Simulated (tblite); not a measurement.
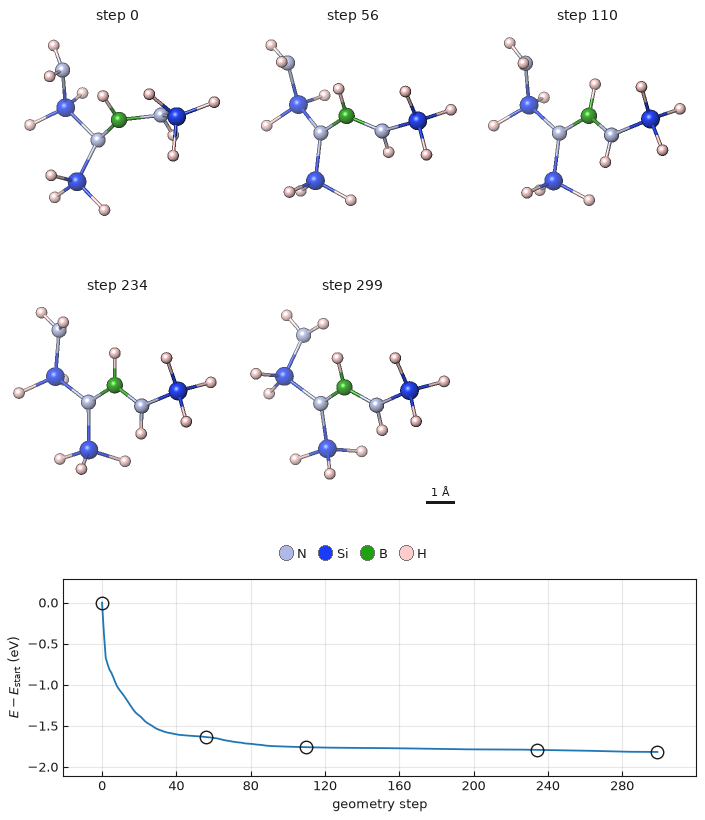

Frames of a relaxation of BSi$_{3}$N$_{3}$H$_{12}$, marked on the history of the run. A ball-and-stick model, seen at a tilt.

The calculation used tblite 0.8.0, GFN2-xTB geometry optimisation, gas phase. 

Question: What happens along the run?

Answer: The largest move after the best rigid fit is that of an H atom, 2.28 Å. By element the largest moves are H 2.28 Å, N 1.39 Å, Si 0.86 Å, B 0.51 Å. Near-neighbour distances that change, for instance: B–N 1.531 → 1.411 Å, N–Si 1.803 → 1.728 Å, B–N 1.497 → 1.425 Å, N–Si 1.788 → 1.721 Å. Among the angles between lasting bonds that change: B–N–Si 103.8° → 130.5°, Si–N–B 106.7° → 117.8°, Si–N–Si 113.2° → 120.9°. Among other motions, groups turn about N–Si by about 25°. Over 299 geometry steps the energy falls by 1.818 eV. The run took 11 s on 1 thread of Intel(R) Xeon(R) Processor @ 2.50GHz, on a shared host. From step 0 to 56: an H atom moves most (1.11 Å), energy −1.635 eV. From step 56 to 110: H atoms move most (1.34 Å), energy −0.125 eV. From step 110 to 234: an H atom moves most (0.92 Å), energy −0.033 eV. From step 234 to 299: H atoms move most (1.28 Å), energy −0.025 eV.
